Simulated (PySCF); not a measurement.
# Run report: Ag³⁺, atomic calculation

System: Ag³⁺, configuration 1s2 2s2 2p6 3s2 3p6 3d10 4s2 4p6 4d8, multiplicity 3.
Method: unrestricted PBE, x2c-TZVPPall plus 1 even-tempered diffuse shell per l, spin-free X2C-1e, Gaussian nucleus (PySCF).

### Input file
```python
from pyscf import gto, scf, dft, mp, cc
import basis_set_exchange as bse
mol = gto.M(atom="Ag 0 0 0", charge=3, spin=2, symmetry="D2h",
            basis=gto.basis.parse(bse.get_basis("x2c-TZVPPall", elements=["Ag"], fmt="nwchem", augment_diffuse=1)),
            nucmod="G")
mf = dft.UKS(mol, xc="PBE").sfx2c1e()
mf.irrep_nelec = {'Ag': (8, 6), 'B1g': (2, 2), 'B2g': (2, 2), 'B3g': (2, 2), 'B1u': (3, 3), 'B2u': (3, 3), 'B3u': (3, 3)}
mf.kernel()
```

The script is an equivalent of what the driver set up; the driver started from orbitals of its own, so the log can be shorter than this script's would be, and it computed the properties (radii, ⟨L²⟩, response) afterwards. It held the occupations shell by shell, which the script's counts by irreducible representation don't always enforce.

### Output (extracts)
```
damping factor = 0
level_shift factor = 0
DIIS = <class 'pyscf.scf.diis.CDIIS'>
diis_start_cycle = 1
diis_space = 10
diis_damp = 0
SCF conv_tol = 1e-09
SCF conv_tol_grad = None
number electrons alpha = 23  beta = 21
XC functionals = PBE
    J. P. Perdew, K. Burke, and M. Ernzerhof.,  Phys. Rev. Lett. 77, 3865 (1996)
    J. P. Perdew, K. Burke, and M. Ernzerhof.,  Phys. Rev. Lett. 78, 1396 (1997)
    J. P. Perdew, K. Burke, and M. Ernzerhof.,  Phys. Rev. Lett. 77, 3865 (1996)
    J. P. Perdew, K. Burke, and M. Ernzerhof.,  Phys. Rev. Lett. 78, 1396 (1997)
cycle= 1 E= -5312.5970347856  delta_E= -0.0128  |g|= 0.0552  |ddm|= 0.116
cycle= 2 E= -5312.59710622079  delta_E= -7.14e-05  |g|= 0.0253  |ddm|= 0.0175
cycle= 3 E= -5312.59715438668  delta_E= -4.82e-05  |g|= 0.0074  |ddm|= 0.012
cycle= 4 E= -5312.59716284282  delta_E= -8.46e-06  |g|= 0.000329  |ddm|= 0.00345
cycle= 5 E= -5312.59716286448  delta_E= -2.17e-08  |g|= 1.53e-05  |ddm|= 0.000154
cycle= 6 E= -5312.59716286453  delta_E= -4.91e-11  |g|= 2.13e-07  |ddm|= 7.21e-06
converged SCF energy = -5312.59716286453  <S^2> = 2.0005309  2S+1 = 3.0003539
```

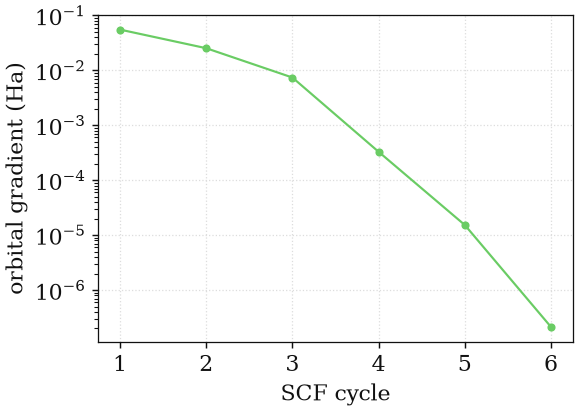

Figure 1. Convergence: orbital gradient against the SCF cycle. The residual falls at every step. It goes from 0.055 to 2.1×10⁻⁷ in 6 steps.

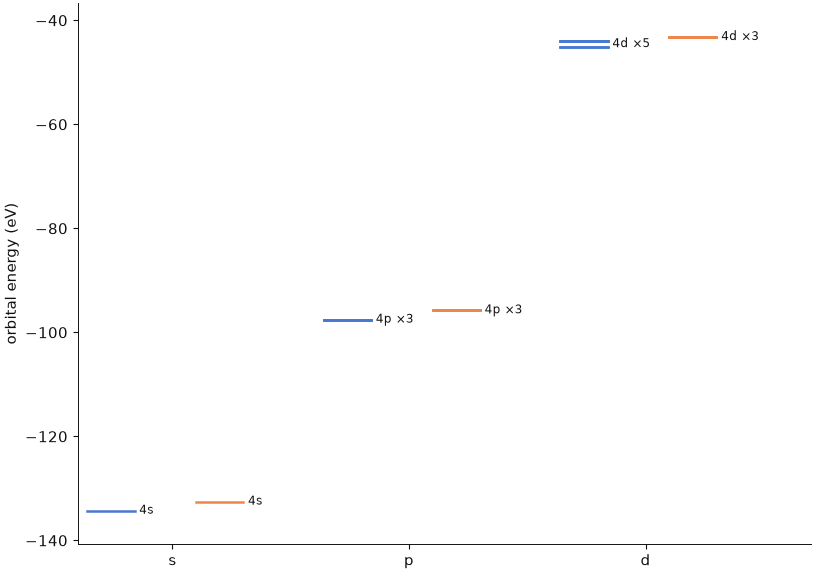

Figure 2. Orbital energies of the mean field, from the top down to −134.3 eV, by angular momentum, α spin at the left of each column and β at the right; ×n counts the orbitals under one label. The highest filled orbital is 4d β at −43.1 eV, the lowest empty one d β at −42.2 eV.

### Summary

```
             quantity                      value
              outcome                  converged
         total energy         −5312.5972 hartree
                 ⟨S²⟩                      2.001
                 ⟨L²⟩                      12.01
static polarisability                 4.06 bohr³
  C₆ of the like pair         18.3 hartree bohr⁶
       SCF iterations                          6
             hardware  1 CPU thread, shared host
             CPU time     61 s (integrals apart)
```
